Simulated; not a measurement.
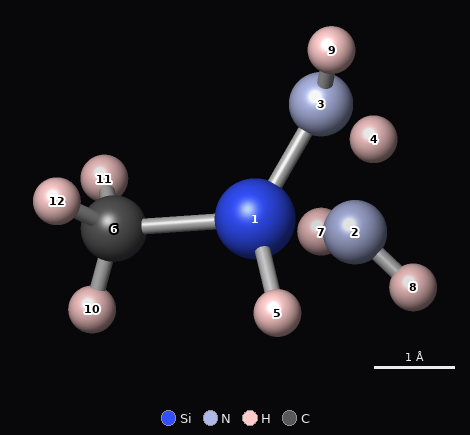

Figure 1. The starting structure (ball-and-stick view, seen at a tilt; atoms are numbered from 1 in the order of the input). Bond lengths as drawn: C–H 1.09 Å, C–Si 1.90 Å, H–N 1.01 Å, H–Si 1.47 Å and N–Si 1.66 Å.

**Run report: CH8N2Si, geometry relaxation**

System: CH8N2Si.
Method: RKS revPBE-D4/cc-pVDZ.

The input holds or restrains some coordinates. It belongs to a series of runs on one base structure; here: pulled along the bonds that form and break, towards end A. Figures and captions count atoms from 1; the log counts them from 0 in places.

**Input file**
```yaml
crystal:
  periodic: [false, false, false]
  atoms:
    - { symbol: Si, position_ang: [-0.4396, 0.5022, 0.294] }
    - { symbol: "N", position_ang: [1.4506, 0.4639, -0.6685] }
    - { symbol: "N", position_ang: [-0.828, 0.7884, -1.2943] }
    - { symbol: H, position_ang: [0.4881, 0.7391, -1.5648] }
    - { symbol: H, position_ang: [-0.3237, 1.497, 1.3671] }
    - { symbol: C, position_ang: [-0.644, -1.2168, 1.0715] }
    - { symbol: H, position_ang: [1.9445, -0.4137, -0.7279] }
    - { symbol: H, position_ang: [2.0974, 1.2036, -0.4451] }
    - { symbol: H, position_ang: [-1.6637, 1.1677, -1.7096] }
    - { symbol: H, position_ang: [-0.0372, -1.3458, 1.964] }
    - { symbol: H, position_ang: [-0.3658, -1.9905, 0.3619] }
    - { symbol: H, position_ang: [-1.6787, -1.3952, 1.3517] }
basis:
  gaussian: { orbitals: cc-pVDZ }
hamiltonian:
  xc: revpbe
  dispersion: d4
relax:
  f_tol: 0.15
  max_steps: 25
  restrain:
    - { distance: [3, 1], at: 2.32, k: 30.0 }
    - { distance: [0, 1], at: 1.82, k: 30.0 }
    - { distance: [3, 2], at: 1.02, k: 30.0 }
```

Run on 2 threads of AMD EPYC (Zen 5), 16 GiB of memory available, shared host.

Launch command:
```bash
dft run input.yaml --threads 2 --pin off --max-ram 3072MiB --backend cpu --events-out ev --progress --plain --runs-dir out
```

**The program's output**
```
The last accepted step is kept in [file] (removed where the run ends without a failure and the disk answers)
Engine: dft, x86_64-unknown-linux-gnu
Functional definition: revPBE
  parameter kappa = 1.245
  parameter beta = 0.06672455060314922
  exchange = pbe_x(kappa = kappa, mu = beta*pi^2/3)
  correlation = pbe_c(beta = beta)
1278 factors; their error is unknown
mean field evaluation 1: about -12003.2496 eV, gradient 9.2e1 eV
mean field evaluation 2: about -11932.6349 eV, gradient 1.7e2 eV
mean field evaluation 4: about -12020.7585 eV, gradient 1.8e1 eV
mean field evaluation 8: about -12021.5379 eV, gradient 1.1e-1 eV
mean field evaluation 16: about -12021.5049 eV, gradient 1.8e-3 eV
mean field -12021.50493016 eV, -441.7821577145 hartree, gradient 1.5e-5 eV, S^2 0.000000; 0 other end points of the search recorded, 0 dependent functions left out
the calculation of the forces begins
reference -12021.50497832 eV, -441.7821594844 hartree; 21, 21 occupied and 79, 79 virtual orbitals, 1278 factors
relax step   1: F+E_penalty+E_count = -12022.20322363 eV  Δ(F+E_penalty+E_count) = +0.000e0 eV  max|allowed force component| = 2.211e0 eV/Å  E_restraint = 17.24091438 eV  max|allowed force component, restraints' pulls added| = 3.114e1 eV/Å  Δτ_max = 0.0000 Å  (29 SCF iters, accepted)
  distance H 3 - N 1 = 1.3437 Å
  distance Si 0 - N 1 = 2.1215 Å
  distance H 3 - N 2 = 1.3445 Å
these checks for a lower state are left out or cut short: starts, cluster_reference, orbital_swaps, neighbouring_geometries, increment
1278 factors; their error is unknown
mean field -12021.99570023 eV, -441.8001931820 hartree, gradient 1.1e-5 eV, S^2 0.000000; 0 other end points of the search recorded, 0 dependent functions left out
the calculation of the forces begins
reference -12021.99574812 eV, -441.8001949420 hartree; 21, 21 occupied and 79, 79 virtual orbitals, 1278 factors
relax step   2: F+E_penalty+E_count = -12022.68526133 eV  Δ(F+E_penalty+E_count) = -4.820e-1 eV  max|allowed force component| = 3.171e0 eV/Å  E_restraint = 7.61615857 eV  max|allowed force component, restraints' pulls added| = 2.090e1 eV/Å  Δτ_max = 0.1949 Å  (34 SCF iters, accepted)
  distance H 3 - N 1 = 1.6548 Å
  distance Si 0 - N 1 = 2.0134 Å
  distance H 3 - N 2 = 1.1868 Å
these checks for a lower state are left out or cut short: starts, cluster_reference, orbital_swaps, neighbouring_geometries, increment
1278 factors; their error is unknown
mean field evaluation 32: about -12022.6855 eV, gradient 1.6e-1 eV
mean field -12022.68555377 eV, -441.8255448323 hartree, gradient 2.7e-5 eV, S^2 0.000000; 0 other end points of the search recorded, 0 dependent functions left out
the calculation of the forces begins
reference -12022.68560192 eV, -441.8255466014 hartree; 21, 21 occupied and 79, 79 virtual orbitals, 1278 factors
relax step   3: F+E_penalty+E_count = -12023.37331634 eV  Δ(F+E_penalty+E_count) = -6.881e-1 eV  max|allowed force component| = 2.922e0 eV/Å  E_restraint = 1.94264278 eV  max|allowed force component, restraints' pulls added| = 9.204e0 eV/Å  Δτ_max = 0.1950 Å  (32 SCF iters, accepted)
  distance H 3 - N 1 = 1.9724 Å
  distance Si 0 - N 1 = 1.9101 Å
  distance H 3 - N 2 = 1.0444 Å
these checks for a lower state are left out or cut short: starts, cluster_reference, orbital_swaps, neighbouring_geometries, increment
1278 factors; their error is unknown
mean field -12023.23616365 eV, -441.8457793721 hartree, gradient 1.7e-5 eV, S^2 0.000000; 0 other end points of the search recorded, 0 dependent functions left out
the calculation of the forces begins
reference -12023.23621191 eV, -441.8457811454 hartree; 21, 21 occupied and 79, 79 virtual orbitals, 1278 factors
relax step   4: F+E_penalty+E_count = -12023.92291625 eV  Δ(F+E_penalty+E_count) = -5.496e-1 eV  max|allowed force component| = 8.937e-1 eV/Å  E_restraint = 0.02005670 eV  max|allowed force component, restraints' pulls added| = 1.316e0 eV/Å  Δτ_max = 0.1994 Å  (33 SCF iters, accepted)
  distance H 3 - N 1 = 2.3299 Å
  distance Si 0 - N 1 = 1.7867 Å
  distance H 3 - N 2 = 1.0314 Å
these checks for a lower state are left out or cut short: starts, cluster_reference, orbital_swaps, neighbouring_geometries, increment
1278 factors; their error is unknown
mean field -12023.28665914 eV, -441.8476350471 hartree, gradient 2.6e-5 eV, S^2 0.000000; 0 other end points of the search recorded, 0 dependent functions left out
the calculation of the forces begins
reference -12023.28670666 eV, -441.8476367934 hartree; 21, 21 occupied and 79, 79 virtual orbitals, 1278 factors
relax step   5: F+E_penalty+E_count = -12023.98012783 eV  Δ(F+E_penalty+E_count) = -5.721e-2 eV  max|allowed force component| = 9.734e-1 eV/Å  E_restraint = 0.02480241 eV  max|allowed force component, restraints' pulls added| = 7.204e-1 eV/Å  Δτ_max = 0.2000 Å  (34 SCF iters, accepted)
  distance H 3 - N 1 = 2.3412 Å
  distance Si 0 - N 1 = 1.7875 Å
  distance H 3 - N 2 = 1.0321 Å
these checks for a lower state are left out or cut short: starts, cluster_reference, orbital_swaps, neighbouring_geometries, increment
1278 factors; their error is unknown
mean field -12023.36845795 eV, -441.8506410980 hartree, gradient 7.6e-6 eV, S^2 0.000000; 0 other end points of the search recorded, 0 dependent functions left out
the calculation of the forces begins
reference -12023.36850579 eV, -441.8506428558 hartree; 21, 21 occupied and 79, 79 virtual orbitals, 1278 factors
relax step   6: F+E_penalty+E_count = -12024.05505150 eV  Δ(F+E_penalty+E_count) = -7.492e-2 eV  max|allowed force component| = 7.856e-1 eV/Å  E_restraint = 0.02117125 eV  max|allowed force component, restraints' pulls added| = 3.447e-1 eV/Å  Δτ_max = 0.1099 Å  (30 SCF iters, accepted)
  distance H 3 - N 1 = 2.3449 Å
  distance Si 0 - N 1 = 1.7936 Å
  distance H 3 - N 2 = 1.0296 Å
these checks for a lower state are left out or cut short: starts, cluster_reference, orbital_swaps, neighbouring_geometries, increment
1278 factors; their error is unknown
mean field evaluation 64: about -12023.3762 eV, gradient 8.5e-4 eV
mean field -12023.37623369 eV, -441.8509268509 hartree, gradient 2.4e-5 eV, S^2 0.000000; 0 other end points of the search recorded, 0 dependent functions left out
the calculation of the forces begins
reference -12023.37628143 eV, -441.8509286053 hartree; 21, 21 occupied and 79, 79 virtual orbitals, 1278 factors
relax step   7: F+E_penalty+E_count = -12024.06490330 eV  Δ(F+E_penalty+E_count) = -9.852e-3 eV  max|allowed force component| = 7.902e-1 eV/Å  E_restraint = 0.02256292 eV  max|allowed force component, restraints' pulls added| = 1.692e-1 eV/Å  Δτ_max = 0.0306 Å  (29 SCF iters, accepted)
  distance H 3 - N 1 = 2.3457 Å
  distance Si 0 - N 1 = 1.7920 Å
  distance H 3 - N 2 = 1.0277 Å
these checks for a lower state are left out or cut short: starts, cluster_reference, orbital_swaps, neighbouring_geometries, increment
1278 factors; their error is unknown
mean field -12023.38037112 eV, -441.8510788987 hartree, gradient 6.7e-6 eV, S^2 0.000000; 0 other end points of the search recorded, 0 dependent functions left out
the calculation of the forces begins
reference -12023.38041857 eV, -441.8510806424 hartree; 21, 21 occupied and 79, 79 virtual orbitals, 1278 factors
relax step   8: F+E_penalty+E_count = -12024.06765865 eV  Δ(F+E_penalty+E_count) = -2.755e-3 eV  max|allowed force component| = 7.648e-1 eV/Å  E_restraint = 0.02130524 eV  max|allowed force component, restraints' pulls added| = 1.037e-1 eV/Å  Δτ_max = 0.0726 Å  (29 SCF iters, accepted)
  distance H 3 - N 1 = 2.3456 Å
  distance Si 0 - N 1 = 1.7935 Å
  distance H 3 - N 2 = 1.0281 Å
```

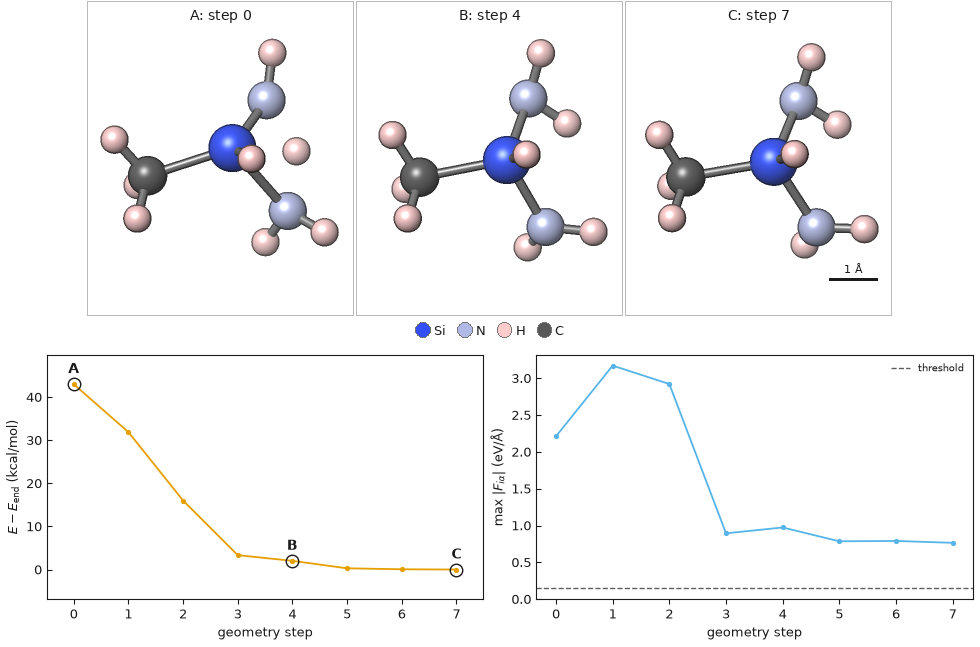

Figure 2. Frames of the restrained relaxation (ball-and-stick view, seen at a tilt) above the curves, on which the letters mark them (the first geometry is step 0 here and step 1 in the log).

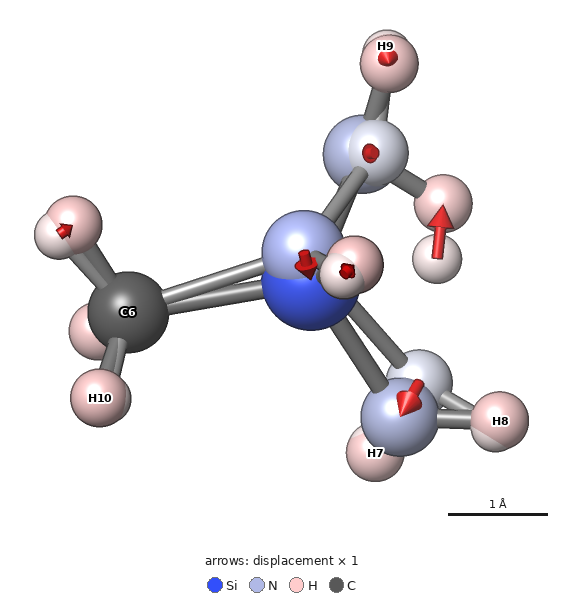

Figure 3. Start (faint) and end (solid) with the displacements as red arrows, at true length (ball-and-stick view, seen at a tilt). The two geometries are laid on each other by the best rigid fit. The largest move after the best rigid fit is that of H4, 0.57 Å. Largest moves by element: H 0.57 Å, N 0.51 Å, Si 0.34 Å, C 0.04 Å. Among the contacts that change: Si1–N2 2.121 → 1.794 Å, N3–H4 1.345 → 1.028 Å, Si1–N3 1.660 → 1.775 Å, Si1–H5 1.468 → 1.527 Å. New bonds form: N3–H4 (1.34 → 1.03 Å). Among the angles that change: N2–Si1–N3 77.1° → 99.9°, N3–Si1–H5 127.0° → 115.4°, Si1–N3–H9 130.8° → 120.5°. Over 7 geometry steps the energy falls by 43.0 kcal/mol. The largest force component goes from 2.2 to 0.76 eV/Å. (Atoms are counted from 1 in the order of the input.)

```
1278 factors; their error is unknown
mean field -12023.38037112 eV, -441.8510788987 hartree, gradient 9.4e-6 eV, S^2 0.000000; 1 other end points of the search recorded, 0 dependent functions left out
the calculation of the forces begins
reference -12023.38041857 eV, -441.8510806424 hartree; 21, 21 occupied and 79, 79 virtual orbitals, 1278 factors
Total energy: -12024.06770610 eV, -441.8763379933 hartree
Atom 0 at    -0.123931     0.397760     0.239419 Å, force     0.754880    -0.015224    -0.111705 eV/Å
Atom 1 at     1.616975     0.381377    -0.191597 Å, force    -0.248746    -0.115150     0.764766 eV/Å
Atom 2 at    -0.835651     0.593020    -1.375151 Å, force    -0.237714    -0.134975     0.146673 eV/Å
Atom 3 at     0.025797     0.926716    -1.826375 Å, force    -0.325419     0.284176    -0.637199 eV/Å
Atom 4 at    -0.355026     1.559507     1.202684 Å, force     0.046462    -0.103726    -0.092779 eV/Å
Atom 5 at    -0.613264    -1.237087     1.048440 Å, force    -0.009065     0.022215    -0.023861 eV/Å
Atom 6 at     2.003186    -0.406044    -0.718854 Å, force    -0.054852     0.012824     0.000576 eV/Å
Atom 7 at     2.054002     1.259528    -0.481688 Å, force     0.012879    -0.013417    -0.013346 eV/Å
Atom 8 at    -1.604092     1.257080    -1.529971 Å, force     0.046244     0.017496    -0.021856 eV/Å
Atom 9 at    -0.083512    -1.386317     2.011203 Å, force    -0.008083     0.022176    -0.005430 eV/Å
Atom 10 at    -0.378478    -2.088550     0.376661 Å, force     0.006313     0.024647    -0.009300 eV/Å
Atom 11 at    -1.706106    -1.257089     1.245229 Å, force     0.017101    -0.001041     0.003461 eV/Å
Dipole moment:     0.058819     0.120338    -0.162194 e Å
```

**Trajectory as extended XYZ (Å, eV, eV/Å), 8 frames, from step=1 to step=8**
```
12
Properties=species:S:1:pos:R:3:forces:R:3 step=1 energy=-12022.20322
Si   -0.4396    0.5022    0.2940    2.1864  -1.1899  -0.4169
N     1.4506    0.4639   -0.6685   -2.2113   0.1530   0.3933
N    -0.8280    0.7884   -1.2943    0.1093   0.1801  -1.2813
H     0.4881    0.7391   -1.5648   -0.6330  -0.0411   0.6117
H    -0.3237    1.4970    1.3671   -0.0467   0.7241   0.6367
C    -0.6440   -1.2168    1.0715    0.0990   0.6188  -0.2398
H     1.9445   -0.4137   -0.7279    0.5529  -0.7926   0.0486
H     2.0974    1.2036   -0.4451    0.7061   0.6470   0.2781
H    -1.6637    1.1677   -1.7096   -0.5627   0.2553  -0.3052
H    -0.0372   -1.3458    1.9640    0.4412   0.0227   0.6709
H    -0.3658   -1.9905    0.3619    0.1727  -0.4875  -0.6102
H    -1.6787   -1.3952    1.3517   -0.8140  -0.0899   0.2140
12
Properties=species:S:1:pos:R:3:forces:R:3 step=2 energy=-12022.68526
Si   -0.3659    0.4921    0.2663    3.1712  -1.1176   0.6218
N     1.4815    0.4354   -0.5322   -2.3497   0.2119   0.4526
N    -0.8074    0.7920   -1.3164    0.5685   0.1960  -1.6743
H     0.3262    0.7752   -1.6672   -2.1871   0.2532   0.3786
H    -0.3234    1.5006    1.3690   -0.1842   0.4427   0.1377
C    -0.6416   -1.2128    1.0689   -0.1113   0.4287  -0.3081
H     1.9627   -0.4281   -0.7219    0.5307  -0.7287   0.2526
H     2.1171    1.2111   -0.4358    0.6148   0.4610   0.3962
H    -1.6663    1.1680   -1.7093   -0.0025   0.1356  -0.3619
H    -0.0338   -1.3452    1.9691    0.3237   0.0930   0.4189
H    -0.3647   -1.9944    0.3571    0.1339  -0.3847  -0.4174
H    -1.6845   -1.3938    1.3524   -0.5081   0.0090   0.1032
12
Properties=species:S:1:pos:R:3:forces:R:3 step=3 energy=-12023.37332
Si   -0.2772    0.4781    0.2582    2.9219  -0.7574   0.2280
N     1.5169    0.4065   -0.3931   -1.6911   0.0587   0.9966
N    -0.7868    0.7954   -1.3440   -0.8332  -0.0429  -0.1408
H     0.1660    0.8135   -1.7714   -0.8200   0.4069  -0.5890
H    -0.3268    1.5054    1.3680   -0.1746   0.2576  -0.1616
C    -0.6424   -1.2103    1.0657   -0.0316   0.2396  -0.2961
H     1.9698   -0.4388   -0.7177    0.2045  -0.3728   0.1475
H     2.1249    1.2169   -0.4301    0.2283   0.2006   0.2008
H    -1.6606    1.1684   -1.7137    0.2272   0.0824  -0.3476
H    -0.0307   -1.3434    1.9718    0.2009   0.0986   0.2101
H    -0.3634   -1.9989    0.3531    0.0884  -0.2981  -0.2511
H    -1.6898   -1.3927    1.3532   -0.3206   0.1268   0.0033
12
Properties=species:S:1:pos:R:3:forces:R:3 step=4 energy=-12023.92292
Si   -0.1563    0.4517    0.2629    0.3735  -0.0269  -0.5127
N     1.5660    0.3653   -0.2043    0.5454  -0.0428   0.2598
N    -0.8097    0.7836   -1.3550    0.6907  -0.6132   0.8937
H     0.0576    0.8715   -1.9063   -0.7479   0.3248  -0.3884
H    -0.3375    1.5253    1.3367    0.0301   0.0039  -0.2649
C    -0.6339   -1.2153    1.0523    0.1619   0.0689  -0.1326
H     1.9582   -0.4476   -0.7151   -0.3423   0.4273   0.3534
H     2.1102    1.2196   -0.4316   -0.4314  -0.5030   0.1824
H    -1.6759    1.1712   -1.6950   -0.2954   0.2917  -0.2682
H    -0.0228   -1.3385    1.9702    0.0284  -0.0208   0.0259
H    -0.3607   -2.0234    0.3463    0.0058  -0.1333  -0.0304
H    -1.6954   -1.3635    1.3388   -0.0190   0.2234  -0.1180
12
Properties=species:S:1:pos:R:3:forces:R:3 step=5 energy=-12023.98013
Si   -0.1454    0.4647    0.2380    0.8175  -0.7809   0.4436
N     1.5908    0.3539   -0.1724   -0.4785   0.1836   0.6184
N    -0.9013    0.6150   -1.3366    0.0359   0.1530  -0.3810
H    -0.0225    0.9525   -1.7598   -0.4382   0.2364  -0.9734
H    -0.3469    1.5983    1.2358   -0.0034  -0.0694  -0.1172
C    -0.5739   -1.2167    0.9854   -0.1227   0.1575   0.3054
H     1.9687   -0.5141   -0.5527   -0.0282  -0.0421  -0.0683
H     2.1038    1.1662   -0.5084    0.1532   0.1159  -0.0756
H    -1.6857    1.2307   -1.5861    0.1345   0.0505   0.1836
H    -0.0292   -1.3228    1.9473   -0.1587  -0.0793   0.0712
H    -0.2860   -2.0741    0.3365   -0.0931   0.2482  -0.0606
H    -1.6725   -1.2539    1.1730    0.1816  -0.1733   0.0539
12
Properties=species:S:1:pos:R:3:forces:R:3 step=6 energy=-12024.05505
Si   -0.1299    0.4069    0.2421    0.7856   0.1137   0.0077
N     1.6089    0.3937   -0.1976   -0.3863  -0.2824   0.7036
N    -0.8620    0.6273   -1.3502   -0.2277  -0.0017  -0.2138
H     0.0026    0.9315   -1.8191   -0.3631   0.2152  -0.6310
H    -0.3354    1.5563    1.2137   -0.0336  -0.0311   0.0041
C    -0.6055   -1.2395    1.0404    0.0227   0.0282   0.0187
H     2.0043   -0.4442   -0.6297    0.0189   0.0225  -0.0323
H     2.0807    1.2381   -0.5261   -0.0395   0.0184  -0.0018
H    -1.6379    1.2690   -1.5757    0.2069  -0.1318   0.2216
H    -0.0831   -1.3810    2.0114   -0.0474   0.0212  -0.0796
H    -0.3402   -2.0814    0.3653   -0.0442   0.0401   0.0362
H    -1.7025   -1.2768    1.2254    0.1078  -0.0124  -0.0333
12
Properties=species:S:1:pos:R:3:forces:R:3 step=7 energy=-12024.06490
Si   -0.1288    0.4117    0.2502    0.7902   0.0166  -0.1546
N     1.6064    0.3882   -0.1967   -0.2631  -0.2151   0.7397
N    -0.8483    0.6197   -1.3527   -0.2476  -0.0802  -0.0630
H     0.0092    0.9283   -1.8275   -0.2978   0.2276  -0.5982
H    -0.3491    1.5575    1.2217   -0.0010  -0.0109  -0.0102
C    -0.6036   -1.2348    1.0429   -0.0014   0.0211   0.0064
H     1.9900   -0.4412   -0.6567   -0.0129   0.0355  -0.0043
H     2.0727    1.2374   -0.5226   -0.0320   0.0028  -0.0002
H    -1.6221    1.2632   -1.5603    0.0563  -0.0251   0.1180
H    -0.0891   -1.3788    2.0161   -0.0191   0.0116  -0.0437
H    -0.3375   -2.0739    0.3664   -0.0088   0.0186   0.0181
H    -1.6998   -1.2773    1.2192    0.0372  -0.0026  -0.0081
12
Properties=species:S:1:pos:R:3:forces:R:3 step=8 energy=-12024.06766
Si   -0.1239    0.3978    0.2394    0.7549  -0.0152  -0.1117
N     1.6170    0.3814   -0.1916   -0.2487  -0.1152   0.7648
N    -0.8357    0.5930   -1.3752   -0.2377  -0.1350   0.1467
H     0.0258    0.9267   -1.8264   -0.3254   0.2842  -0.6372
H    -0.3550    1.5595    1.2027    0.0465  -0.1037  -0.0928
C    -0.6133   -1.2371    1.0484   -0.0091   0.0222  -0.0239
H     2.0032   -0.4060   -0.7189   -0.0549   0.0128   0.0006
H     2.0540    1.2595   -0.4817    0.0129  -0.0134  -0.0133
H    -1.6041    1.2571   -1.5300    0.0462   0.0175  -0.0219
H    -0.0835   -1.3863    2.0112   -0.0081   0.0222  -0.0054
H    -0.3785   -2.0886    0.3767    0.0063   0.0246  -0.0093
H    -1.7061   -1.2571    1.2452    0.0171  -0.0010   0.0035
```

**Summary**

| quantity | value |
| --- | --- |
| outcome | converged under the restraints of the input |
| total energy | −12024.0677 eV |
| mean-field energy | −12023.3804 eV |
| largest force (length of the vector) at the end, held atoms and coordinates included | 0.812 eV/Å |
| wall time | 13 s (CPU time 15 s) |
| peak memory | 0.17 GiB |
